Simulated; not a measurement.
# The 3-layer 1T-ZrS2 (AA) between two gates

Aim: screening and gap of the neutral 3-layer 1T-ZrS2 (AA) between oppositely charged gates.

Calculated with an electronic-structure code; plane-wave DFT, r2SCAN-D4, built-in PAW, in the first sound run; inputs show where later runs differ.

## 1. The structure

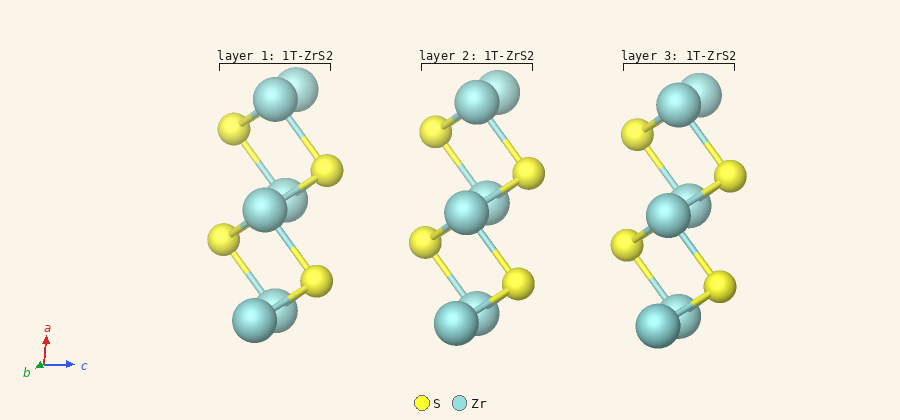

The cell as given, from the side, with the c axis across the page (sulfur yellow, zirconium light teal). 2×1×1 cells are drawn. Some periodic images of atoms are drawn too.

The cell holds 9 atoms: 6 S and 3 Zr. Cell: a = 3.680 Å, b = 3.680 Å, c = 33.452 Å, α = 90.0°, β = 90.0°, γ = 120.0°. Regions: layer 1: 1T-ZrS2, 3 atoms (2 S and 1 Zr); layer 2: 1T-ZrS2, 3 atoms (2 S and 1 Zr); layer 3: 1T-ZrS2, 3 atoms (2 S and 1 Zr). Vacuum lies along c.

## 2. Relaxation

The starting cell is a guess, so the in-plane lattice and the atoms are relaxed first, with the slab cut off from its images along the normal. The program lengthens the vector along the normal by itself, so c and the volume that it reports differ from the typed ones.

input.yaml

```yaml
crystal:
  lattice:
    - [3.68, 0.0, 0.0]
    - [-1.84, 3.1869734859, 0.0]
    - [0.0, 0.0, 33.4524123905]
  atoms:
    - { symbol: S, position: [0.6666666667, 0.3333333333, 0.2690388931] }
    - { symbol: Zr, position: [0.0, 0.0, 0.3161327184] }
    - { symbol: S, position: [0.3333333333, 0.6666666667, 0.3632265437] }
    - { symbol: S, position: [0.6666666667, 0.3333333333, 0.4529061747] }
    - { symbol: Zr, position: [0.0, 0.0, 0.5] }
    - { symbol: S, position: [0.3333333333, 0.6666666667, 0.5470938253] }
    - { symbol: S, position: [0.6666666667, 0.3333333333, 0.6367734563] }
    - { symbol: Zr, position: [0.0, 0.0, 0.6838672816] }
    - { symbol: S, position: [0.3333333333, 0.6666666667, 0.7309611069] }
  periodic: [true, true, false]
kpoints:
  mp_grid: { grid: [12, 12, 1] }
hamiltonian:
  xc: r2scan
  dispersion: d4
scf:
  occupations: { method: fermi_dirac, width: 0.05 }
  convergence: { dr2_threshold: 1.0e-09 }
relax:
  f_tol: 0.004
  max_steps: 90
  cell: {}
output:
  write_potential: true
  write_density: true
  volumetric_format: npy
```

Launch:

```bash
$ dft run input.yaml --threads 8 --pin off --max-ram 12288MiB --backend cpu --events-out ev --progress --plain --runs-dir out
```

Numbers of over 12 decimals in the logs are rounded to 6 here.

What it wrote:

```text
Warning: crystal.periodic: the lattice vector that does not repeat stood 0.000° off the slab's normal, 33.452 Å along it as the deck builds it. The run solves the slab on a vector along the normal, 54.705 Å long, with every atom where it was (on the deck's vector they left 18.00 Å outside them, and the widest stretch free of ions among them is 3.00 Å). A fractional position that the run reports is one of the run's ce [...]
Warning: relax.cell: scf.convergence.dr2_threshold = 1e-9 eV is looser than the 1.38926344034e-10 eV advised for a relaxation that steers and ends on the stress (1e-10 eV for each atom of the cell: 9, times the square of relax.cell.stress_2d_tol = 0.05 N/m over 25.5 Å (the atoms' height at the walk's start and 5 Å past either face), 1.964e-2 GPa, over a crystal's default 0.05). What an SCF threshold leaves in a stress goes as its square root, and in the free energy as the threshold itself, and one threshold admits the most on a small cell: [figures from the program's tests cut] Set scf.convergence.dr2_threshold to 1.38926344034e-10 eV or tighter. [rest of the remark cut]
crystal.periodic: the lattice vector that does not repeat stood 0.000° off the slab's normal, 33.452 Å along it as the deck builds it. The run solves the slab on a vector along the normal, 54.705 Å long, with every atom where it was (on the deck's vector they left 18.00 Å outside them, and the widest stretch free of ions among them is 3.00 Å). A fractional position that the run reports is one of the run's cell, which [...]
Engine: dft, aarch64-unknown-linux-gnu
Pseudopotentials: kind: paw
Pseudopotential: S, paw, valence charge 6, recommended cutoff 500 eV (meta_gga), S.paw
Pseudopotential: Zr, paw, valence charge 12, recommended cutoff 500 eV (meta_gga), Zr.paw
Functional definition: r2SCAN
  parameter k0 = 0.174
  parameter k1 = 0.065
  parameter a1 = 4.9479
  exchange = r2scan_x(k0 = k0, k1 = k1, a1 = a1)
  correlation = r2scan_c
Crystal: 9 atoms, lattice volume = 641.582 Å³
Basis set: ecut = 500 eV, 16387 PW (Γ), exchange–correlation on 108×108×1600 points (64 copies of the dense FFT grid, shifted against one another)
Bands: 45, of which v1, the nominal top of the filled ones, is band 36 counted from 1 (35 counted from 0)
Symmetry: 12 space group operations
Space group: P-3m1 (ITA 164), of the structure as read, at distance tolerance 8.6e-5 Å
k-points: 19 of 144
Non-local potential: S, projectors of the file, l = 0: 2, l = 1: 2, l = 2: 2
Non-local potential: Zr, projectors of the file, l = 0: 3, l = 1: 2, l = 2: 2, l = 3: 2
PAW form: soft (Blöchl's): semilocal exchange-correlation on the pseudo side does not see the compensation charge
PAW frozen core: S, regenerated for the run's functional (the file was generated under x = pbe(κ = 0.804, μ = 0.219515), c = pbe(β = 0.066725))
PAW frozen core: Zr, regenerated for the run's functional (the file was generated under x = pbe(κ = 0.804, μ = 0.219515), c = pbe(β = 0.066725))
PAW one-centre angular grid: S, 302 points (default); XC on 160 Gauss nodes
PAW one-centre angular grid: Zr, 590 points (default); XC on 160 Gauss nodes
Initial density: superposition of atomic densities (neutral atoms: chi_scale 0, normalization atom), corrected by the library's trained network
Initial wavefunctions: pseudopotential atomic-orbital guess
Functional: x = r2scan, c = r2scan; τ floored in thin density (d = 2e-4 eV/Å³)
SCF iter   1: F=—  HF=-18036.207696 eV  |F-HF|=—  |Δ(HF+E_count)|=         —  Δρ=4.65e-3  dr2=3.57e-1  dr2_τ=9.17e-2  ethr=1.77e-3  ⟨swp⟩=10.0  Hψ=5023  notcnv=0  defer=5
preconditioner: auto → Resta (q_TF=auto, 1.895 Å⁻¹)  ε∞=2.8  [insulator: Δε(μ)=1.151 eV  Ē_g=7.576 eV  σ=0.050 eV  W_gap=1.00  n_scr=32 (ndim 8)  ℏωp=10.2 eV  f_vac=0.653  D(μ)=0.00/eV (n_scr^D=0)  ε∞_Penn≈2.8  vacuum switching on, ρ_ref=4.2e-3 e/Å³]
SCF iter   2: F=—  HF=-18036.227172 eV  |F-HF|=—  |Δ(HF+E_count)|=   1.95e-2  Δρ=2.27e-3  dr2=4.09e-2  dr2_τ=1.22e-2  ethr=4.96e-4  ⟨swp⟩=4.6  Hψ=1997  notcnv=0  defer=47
SCF iter   3: F=—  HF=-18036.224818 eV  |F-HF|=—  |Δ(HF+E_count)|=   2.35e-3  Δρ=1.16e-3  dr2=8.53e-3  dr2_τ=3.14e-4  ethr=5.68e-5  ⟨swp⟩=3.0  Hψ=1551  notcnv=0  defer=47
SCF iter   4: F=—  HF=-18036.226006 eV  |F-HF|=—  |Δ(HF+E_count)|=   1.19e-3  Δρ=4.89e-4  dr2=6.43e-3  dr2_τ=1.13e-4  ethr=1.18e-5  ⟨swp⟩=3.2  Hψ=1456  notcnv=0  defer=47
SCF iter   5: F=—  HF=-18036.225561 eV  |F-HF|=—  |Δ(HF+E_count)|=   4.44e-4  Δρ=1.19e-4  dr2=1.01e-4  dr2_τ=9.83e-6  ethr=8.93e-6  ⟨swp⟩=2.2  Hψ=1114  notcnv=0  defer=47
SCF iter   6: F=—  HF=-18036.225672 eV  |F-HF|=—  |Δ(HF+E_count)|=   1.11e-4  Δρ=5.51e-5  dr2=2.16e-5  dr2_τ=2.05e-6  ethr=1.40e-7  ⟨swp⟩=3.1  Hψ=1755  notcnv=0  defer=47
SCF iter   7: F=—  HF=-18036.225686 eV  |F-HF|=—  |Δ(HF+E_count)|=   1.33e-5  Δρ=3.06e-5  dr2=1.47e-5  dr2_τ=1.31e-6  ethr=3.00e-8  ⟨swp⟩=3.0  Hψ=1770  notcnv=0  defer=47
SCF iter   8: F=—  HF=-18036.225686 eV  |F-HF|=—  |Δ(HF+E_count)|=   2.42e-7  Δρ=1.50e-5  dr2=2.35e-6  dr2_τ=1.29e-7  ethr=2.04e-8  ⟨swp⟩=2.7  Hψ=1292  notcnv=0  defer=47
SCF iter   9: F=—  HF=-18036.225618 eV  |F-HF|=—  |Δ(HF+E_count)|=   6.82e-5  Δρ=6.38e-6  dr2=3.42e-7  dr2_τ=2.58e-8  ethr=3.26e-9  ⟨swp⟩=2.8  Hψ=1646  notcnv=0  defer=47
SCF iter  10: F=—  HF=-18036.225618 eV  |F-HF|=—  |Δ(HF+E_count)|=   2.65e-8  Δρ=2.61e-6  dr2=6.56e-8  dr2_τ=6.77e-9  ethr=4.76e-10  ⟨swp⟩=3.3  Hψ=1757  notcnv=0  defer=47
SCF iter  11: F=—  HF=-18036.225618 eV  |F-HF|=—  |Δ(HF+E_count)|=   1.06e-8  Δρ=6.52e-7  dr2=3.59e-9  dr2_τ=5.53e-10  ethr=9.11e-11  ⟨swp⟩=3.0  Hψ=1594  notcnv=0  defer=47
SCF iter  12: F=-18036.225618 eV  HF=-18036.225618 eV  |F-HF|=4.04e-10  |Δ(HF+E_count)|=  6.44e-10  Δρ=8.82e-8  dr2=1.25e-10  dr2_τ=1.64e-11  ethr=1.39e-12  ⟨swp⟩=11.9  Hψ=7064  notcnv=0
SCF 1 converged in 12 iterations: F = -18036.225618 eV  dr2 = 1.25e-10
  greatest PAW one-centre occupation: 0.988 electrons in one spin orbital (limit 2), on the Zr atom at site 4 (counted from 0), in its partial waves of l = 0
relax step   1: F+E_penalty+E_count = -18036.22561765 eV  Δ(F+E_penalty+E_count) = +0.000e0 eV  max|allowed force component| = 1.497e0 eV/Å  Δτ_max = 0.0000 Å  P = -8.935 N/m  Ω = 641.582 Å³  fix = [c, alpha, beta]  reactions: c +0.000 N/m  (12 SCF iters, accepted)
Crystal: 9 atoms, lattice volume = 636.076 Å³
Basis set: ecut = 500 eV, 16291 PW (Γ), exchange–correlation on 108×108×1600 points (64 copies of the dense FFT grid, shifted against one another)
Initial density: handed on by an earlier stage of this run
Initial wavefunctions: those handed on with the density
[...]
SCF iter   9: F=—  HF=-18036.848209 eV  |F-HF|=—  |Δ(HF+E_count)|=   3.97e-7  Δρ=3.70e-6  dr2=2.43e-7  dr2_τ=2.10e-8  ethr=1.04e-9  ⟨swp⟩=3.1  Hψ=1816  notcnv=0  defer=7
SCF iter  10: F=—  HF=-18036.848210 eV  |F-HF|=—  |Δ(HF+E_count)|=   1.19e-7  Δρ=1.44e-6  dr2=3.68e-8  dr2_τ=4.38e-10  ethr=3.38e-10  ⟨swp⟩=2.6  Hψ=1361  notcnv=0  defer=7
SCF iter  11: F=—  HF=-18036.848210 eV  |F-HF|=—  |Δ(HF+E_count)|=   5.38e-8  Δρ=4.05e-7  dr2=2.95e-9  dr2_τ=6.76e-11  ethr=5.11e-11  ⟨swp⟩=3.3  Hψ=1735  notcnv=0  defer=7
SCF iter  12: F=-18036.848210 eV  HF=-18036.848210 eV  |F-HF|=2.07e-10  |Δ(HF+E_count)|=   4.85e-9  Δρ=1.49e-7  dr2=5.62e-10  dr2_τ=1.81e-11  ethr=1.39e-12  ⟨swp⟩=11.8  Hψ=6866  notcnv=0
SCF 3 converged in 12 iterations: F = -18036.848210 eV  dr2 = 5.62e-10
  greatest PAW one-centre occupation: 0.988 electrons in one spin orbital (limit 2), on the Zr atom at site 7 (counted from 0), in its partial waves of l = 1
relax step   3: F+E_penalty+E_count = -18036.84820958 eV  Δ(F+E_penalty+E_count) = -1.781e-1 eV  max|allowed force component| = 6.862e-2 eV/Å  Δτ_max = 0.1912 Å  P = -0.987 N/m  Ω = 644.222 Å³  energy of the carried Pulay correction = -2.019e-4 eV  fix = [c, alpha, beta]  reactions: c -0.000 N/m  (12 SCF iters, accepted)
[...]
relax step   4: F+E_penalty+E_count = -18036.85216420 eV  Δ(F+E_penalty+E_count) = -3.955e-3 eV  max|allowed force component| = 2.368e-2 eV/Å  Δτ_max = 0.0796 Å  P = -0.068 N/m  Ω = 641.963 Å³  energy of the carried Pulay correction = -2.924e-5 eV  fix = [c, alpha, beta]  reactions: c -0.000 N/m  (11 SCF iters, accepted)
[...]
relax step   5: F+E_penalty+E_count = -18036.85223157 eV  Δ(F+E_penalty+E_count) = -6.737e-5 eV  max|allowed force component| = 1.725e-3 eV/Å  Δτ_max = 0.0024 Å  P = +0.016 N/m  Ω = 642.130 Å³  energy of the carried Pulay correction = -4.198e-5 eV  fix = [c, alpha, beta]  reactions: c +0.000 N/m  (7 SCF iters, accepted)
Initial wavefunctions: pseudopotential atomic-orbital guess (no wavefunctions were taken with the density)
iter 1 solved again at ethr=4.37e-8 eV; its pass at ethr=3.10e-3 eV (dr2=3.15e-5 eV) is discarded
SCF iter   1: F=—  HF=-18036.852322 eV  |F-HF|=—  |Δ(HF+E_count)|=         —  Δρ=1.89e-6  dr2=2.53e-9  dr2_τ=3.46e-9  ethr=4.37e-8  ⟨swp⟩=6.9  Hψ=9671  notcnv=0
eigensolver tolerance schedule: the retry pair's looser diagonalisation over-reported the residual by 12442.13 of it (diagonalisation noise at 0.21 of the residual, at the tolerance the schedule requests for it); recorded, not acted on — ethr = c·dr2/N_el stays at c = 1.0e-1
preconditioner: auto → Resta (q_TF=auto, 1.895 Å⁻¹)  ε∞=2.7  [insulator: Δε(μ)=1.467 eV  Ē_g=7.703 eV  σ=0.050 eV  W_gap=1.00  n_scr=32 (ndim 8)  ℏωp=10.2 eV  f_vac=0.666  D(μ)=0.00/eV (n_scr^D=0)  ε∞_Penn≈2.7  vacuum switching on, ρ_ref=4.3e-3 e/Å³]
SCF iter   2: F=—  HF=-18036.852262 eV  |F-HF|=—  |Δ(HF+E_count)|=   5.94e-5  Δρ=9.98e-7  dr2=2.14e-9  dr2_τ=1.12e-9  ethr=3.51e-12  ⟨swp⟩=6.6  Hψ=3795  notcnv=0
SCF iter   3: F=-18036.852267 eV  HF=-18036.852265 eV  |F-HF|=2.40e-6  |Δ(HF+E_count)|=   2.48e-6  Δρ=6.95e-7  dr2=2.85e-10  dr2_τ=4.51e-10  ethr=1.39e-12  ⟨swp⟩=15.1  Hψ=8345  notcnv=0
SCF 6 converged in 3 iterations: F = -18036.852267 eV  dr2 = 2.85e-10
relax step   6: F+E_penalty+E_count = -18036.85226704 eV  Δ(F+E_penalty+E_count) = -3.548e-5 eV  max|allowed force component| = 1.722e-3 eV/Å  Δτ_max = 0.0000 Å  P = +0.014 N/m  Ω = 642.130 Å³  fix = [c, alpha, beta]  reactions: c +0.000 N/m  stress off target by 1.43e-2 N/m on what of the cell is left free  SCF on the basis re-selected at this cell (its energy is not comparable with the rows above)  (3 SCF iters)
basis re-selected at this cell: Δ(F+E_penalty+E_count) = -3.548e-5 eV, ΔP = -0.002 N/m vs the last step (what re-selecting the basis moved, of the pressure what is left beyond the Pulay correction that the steps carried, after the strain that the cell walked since its last selection, with what the two solves' SCF thresholds leave and, on support functions, any second-order correction that the steps lacked; it is no m [...]
WARN: The output density's exchange-correlation potential varies sharply where the density is thin. Do not read a vacuum level from v_tot or v_xc, or from such a field of the output density. On a cell that repeats whose density bears no net charge and no dipole along the vacuum's axis use v_es (v_loc + v_h of the components); under efield.dipole_correction with no amplitude use v_es + v_field, which holds any externa [...]
SCF converged after 3 iterations
Free energy (F): -18036.852267 eV
Harris-Foulkes:  -18036.852265 eV  (|F-HF|=2.40e-6)
Internal energy: -18036.852267 eV  (E = F + TS)
E sigma→0 (E₀):  -18036.852267 eV
Entropy (-TS):   -0.000000 eV (-0.000 meV/atom)
Fermi energy:    -6.023329 eV
--- Per-component energies (eV) ---
  E_band       = -1515.919081
  E_kinetic    = 1635.842645
  E_local      = -320689.344793  (includes V_loc(G=0)·N_el)
  E_nonlocal   = 400.509809
  E_hartree    = 159272.911062
  E_xc         = -1020.595477
  E_vxc        = -1203.508341  (∫ρ·V_xc dr)
  E_paw        = -12566.943309  (= ΣΔE_a)
  E_vpaw       = -269.136888  (= ΣTr[D̂ρ^β])
  E_aug_tail   = 0.000033  (compensation charges beyond the density's cutoff)
  E_vtau       = 63.894436  (kinetic-family band-sum trace: ∫τ·v_τ [+ j·A + Jᵃ·Aᵃ] dr)
  E_ewald      = 154932.693817
  E_disp       = -0.773229  (pairwise vdW)
  E_core_change = -1.152825  (= ΣΔE_core)
  E_smearing   = -0.000000  (= −TS)
  E_closure    = 0.000000  (closes the sum)
  Σ components = -18036.852267   (vs F -18036.852267, Δ=0.00e0)
--- Forces (eV/Å), atoms counted from 1 ---
  atom   1  S      0.00000000     0.00000000    -0.00144764
  atom   2  Zr    -0.00000000    -0.00000000     0.00074465
  atom   3  S      0.00000000    -0.00000000     0.00114043
  atom   4  S      0.00000000     0.00000000    -0.00172175
  atom   5  Zr    -0.00000000    -0.00000000     0.00000000
  atom   6  S      0.00000000    -0.00000000     0.00172175
  atom   7  S      0.00000000     0.00000000    -0.00114043
  atom   8  Zr     0.00000000     0.00000000    -0.00074465
  atom   9  S      0.00000000    -0.00000000     0.00144764
  max |Σ_I F_I| component: 2.78e-17 eV/Å
--- 2D stress c σ (N/m, compression-positive) ---
        0.014336      -0.000000      -0.000000
        0.000000       0.014336       0.000000
       -0.000000       0.000000       0.000000
  P = ½ c Tr σ = 0.0143 N/m
--- Band table (eV; the first three rows and the last of 19) ---
  k-point 0: bands = [... 32 lower, -6.8136, -6.8136, -6.7774, -6.7774, -4.7837, -4.7837, -4.7704, -4.7704, ... 5 higher]
  k-point 1: bands = [... 32 lower, -7.0616, -7.0030, -6.9590, -6.8262, -4.7177, -4.6977, -4.6811, -4.5449, ... 5 higher]
  k-point 2: bands = [... 32 lower, -7.3631, -7.3105, -7.1157, -6.7990, -4.7459, -4.7267, -4.7065, -4.0442, ... 5 higher]
  k-point 18: bands = [... 32 lower, -8.5008, -8.5008, -8.3414, -8.1773, -4.0894, -4.0430, -4.0057, -3.3269, ... 5 higher]
  the weakly bound empty levels are not read free of the cell's end (no_gap_told)
--- Relaxed structure (5 steps of the walk, 5 accepted, 1 SCFs on fresh bases) ---
  F+E_penalty+E_count = -18036.85226704 eV   max|allowed force component| = 1.722e-3 eV/Å   (the final SCF, on the basis selected at the relaxed cell)
  cell:  # Å, volume = 642.1297 Å³
    - [3.681571, 0.0, 0]
    - [-1.840786, 3.188334, 0]
    - [0, 0, 54.704825]
  atoms:
    - { symbol: S, position: [0.666667, 0.333333, 0.170863] }
    - { symbol: Zr, position: [0, 0, 0.197148] }
    - { symbol: S, position: [0.333333, 0.666667, 0.223442] }
    - { symbol: S, position: [0.666667, 0.333333, 0.279472] }
    - { symbol: Zr, position: [0, 0, 0.305754] }
    - { symbol: S, position: [0.333333, 0.666667, 0.332035] }
    - { symbol: S, position: [0.666667, 0.333333, 0.388066] }
    - { symbol: Zr, position: [0, 0, 0.414359] }
    - { symbol: S, position: [0.333333, 0.666667, 0.440644] }
```

It took 62 s on 8 threads of Arm Neoverse V2, shared host; peak memory 3.3 GiB; 7.9 min of CPU time.

Step by step:

| step | energy less that of the first step (eV) | largest force component (eV/Å) | volume (Å³) |
| --- | --- | --- | --- |
| 1 | 0.0000 | 1.4967 | 641.58 |
| 2 | -0.4445 | 0.8439 | 636.08 |
| 3 | -0.6226 | 0.0686 | 644.22 |
| 4 | -0.6265 | 0.0237 | 641.96 |
| 5 | -0.6266 | 0.0017 | 642.13 |
| 6* | -0.6266 | 0.0017 | 642.13 |

Relaxation steps marked * repeat the geometry before them on a plane-wave basis chosen anew for their cell, so energy and pressure can jump there.

Forces are held to the 12 operations that the run works with; a distortion that breaks them can't arise in this run.

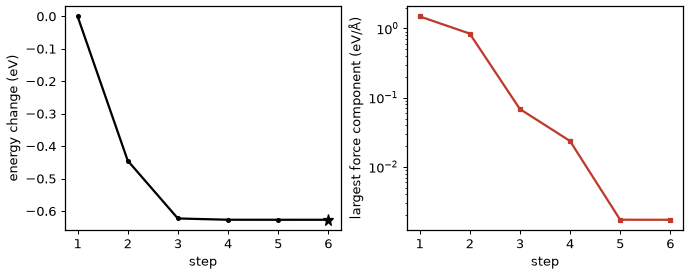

Energy and largest force along the relaxation. Stars mark steps on a basis chosen anew.

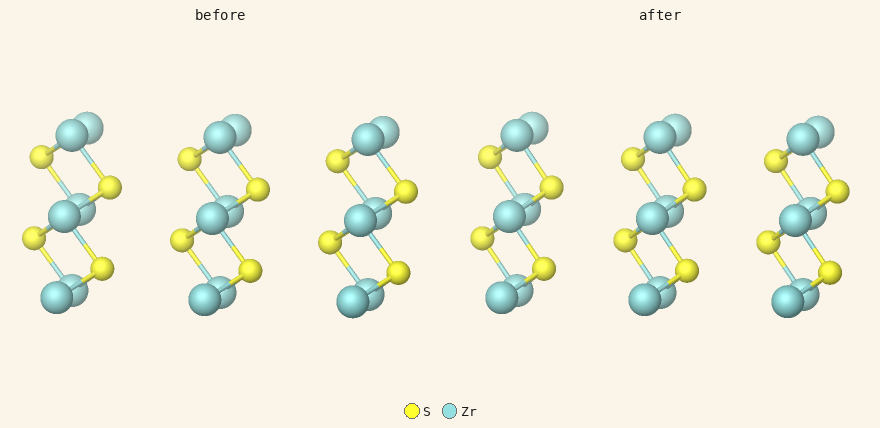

The structure before and after the relaxation, drawn at the same scale.

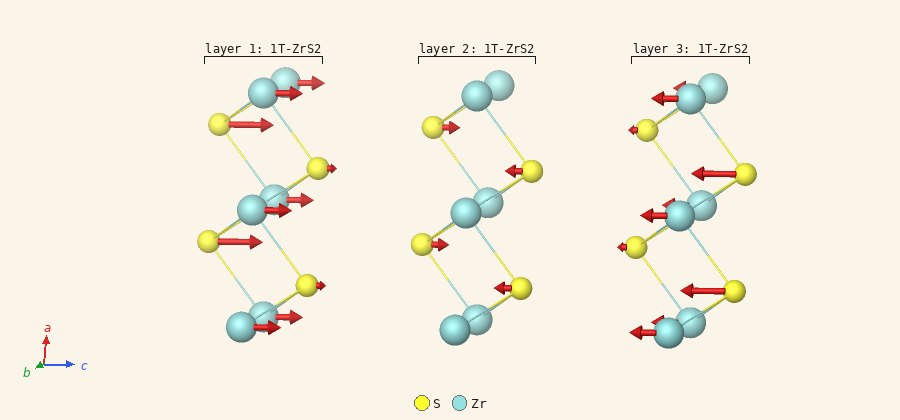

Displacements in the relaxation, exaggerated, measured against the changing cell; the longest in the cell stands for 0.35 Å. 2×1×1 cells are drawn. Some periodic images of atoms are drawn too.

```csv
cell as run,before,after,change
a (Å),3.680,3.682,+0.0 %
b (Å),3.680,3.682,+0.0 %
```

The atoms that moved most (Å, along periodic axes as changes of fractional coordinates times the final cell, across vacuum about the mean position):

```csv
atom,dx,dy,dz,length
S1,0.000,0.000,0.347,0.347
S9,0.000,0.000,-0.347,0.347
Zr8,0.000,0.000,-0.210,0.210
Zr2,0.000,0.000,0.210,0.210
S4,0.000,0.000,0.138,0.138
S6,0.000,0.000,-0.138,0.138
S3,0.000,0.000,0.073,0.073
S7,0.000,0.000,-0.073,0.073
```

The lattice constant a goes from 3.680 to 3.682 Å.

(Continued in part 2 of 3.)

[Logs are printed without paths, hosts, clocks, repeated set-up lines and the standing remarks that a program may print on its own settings, such as how far it seeks lower states.]

[Hosts, paths, dates, database ids (printed as entryN), source tags and the programs' standing remarks are cut or masked in the printed files.]

[Maps of the electrostatic potential energy from the program leave out the sawtooth potential of an applied field or a dipole correction, so their vacuum need not be flat; planar profiles and work functions include it.]
